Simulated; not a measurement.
## Electronic structure of AlClF$_{2}$H$_{3}$N in real space

Input file:

```
crystal:
  periodic: [false, false, false]
  atoms:
    - { symbol: Al, position_ang: [0.012025, -0.184296, 0.179907] }
    - { symbol: "N", position_ang: [0.003117, -0.128495, 2.042253] }
    - { symbol: H, position_ang: [-0.789437, -0.486902, 2.569867] }
    - { symbol: H, position_ang: [0.867355, -0.262435, 2.562288] }
    - { symbol: F, position_ang: [1.454046, -0.086307, -0.623072] }
    - { symbol: F, position_ang: [-1.404277, -0.410926, -0.643006] }
    - { symbol: Cl, position_ang: [-0.369278, 3.114783, 1.009477] }
    - { symbol: H, position_ang: [-0.260049, 2.104077, 1.886285] }
basis:
  gaussian: { orbitals: def2-SVP }
hamiltonian:
  xc: b3lyp
relax:
  f_tol: 0.03
  max_steps: 50
output:
  orbitals: {}
```

Launched as:

```sh
dft run input.yaml --threads 2 --pin off --max-ram 3072MiB --backend cpu --events-out ev --progress --plain --runs-dir out
```

The fields are those of the run's last geometry, not of the input's.

The calculation used an electronic-structure code, RKS B3LYP/def2-SVP.

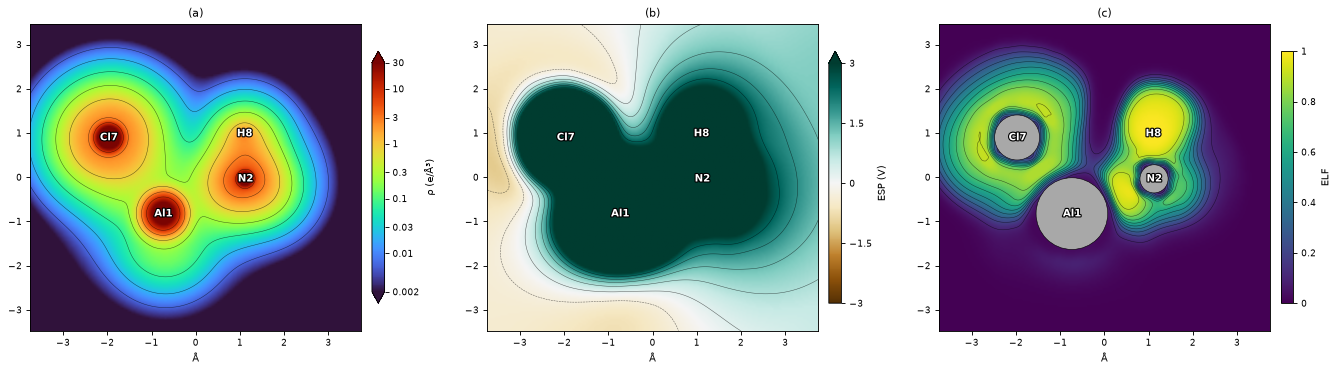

Figure 1. (a) electron density; (b) molecular electrostatic potential; (c) electron localisation function on the plane of atoms N2, Al1 and Cl7. Grey discs cover the atomic cores in the ELF map.

Question: What does the map show?

Answer: The plane passes through Al, N, Cl and H nuclei.
Al–N (2.02 Å): ρ at the midpoint is about 0.53 e/Å³; the ELF peaks at about 0.95 in the valence shell of N, 0.7 Å from its nucleus, and is about 0.80 at the midpoint.
Al–Cl (2.12 Å): ρ is about 0.68 e/Å³ halfway; the ELF peaks at about 0.90 in the valence shell of Cl, 1.0 Å from its nucleus, and is about 0.80 at the midpoint.
N–H (1.02 Å): ρ is about 2.8 e/Å³ halfway; the ELF climbs to about 1 towards the hydrogen, as it does in any bond to H: a covalent bond by its length.
The ELF also peaks beside Cl7, away from the bonds: lone-pair regions.
In this plane, outside the dense part of the molecule, the potential is most negative (−1.0 V) near Cl7.

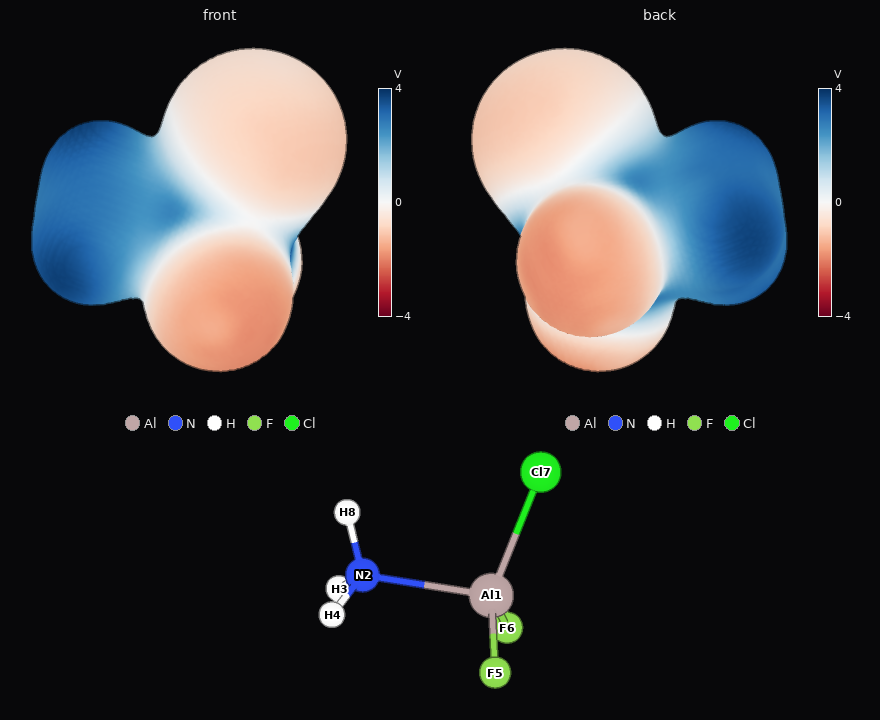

Figure 2. The molecular electrostatic potential painted on the density surface at 0.004 e/bohr³, seen from the front and from behind; red is negative and blue positive. The bare structure is drawn below in the same view.

Question: Describe the electrostatic potential map.

Answer: The most negative region (about −1.8 V) lies over F5 and F6, the most positive (about +3.7 V) over Al1, H3, H4 and H8.

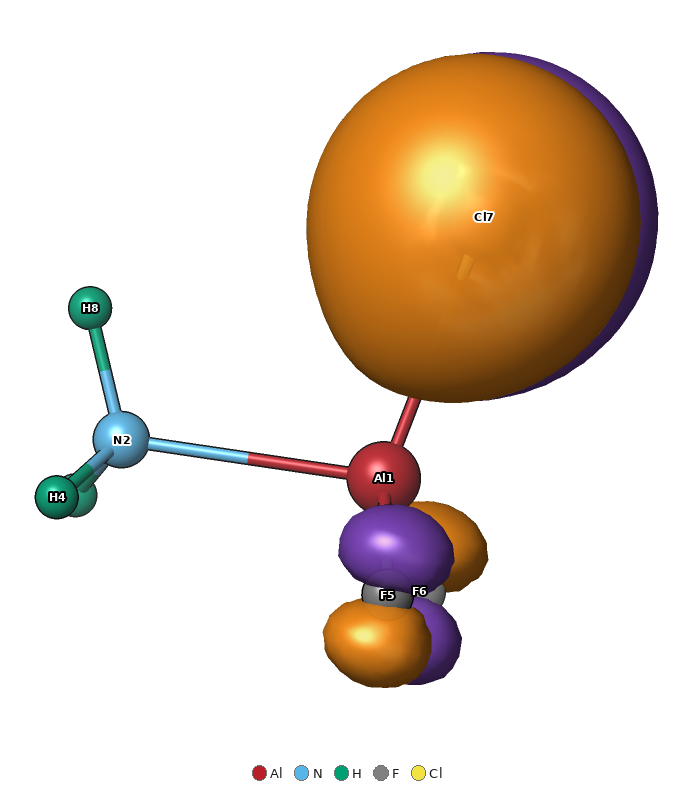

Figure 3. One frontier orbital at ±0.1 Å⁻³ᐟ² (orange and purple are the two phases), seen across its widest extent.

Question: Which orbital is it: HOMO or LUMO?

Answer: The HOMO, at −8.19 eV. Its weight (Hirshfeld) is mainly on Cl7 (about 90 %); largely a lone pair of Cl7.

Run time: the B3LYP/def2-SVP relaxation behind this (8 atoms in its input) took 21 s of wall time on 2 threads of Intel Xeon 6975P-C (Granite Rapids), with a peak memory of 0.21 GiB. The host was shared, so the time is rough. The program was a development build.
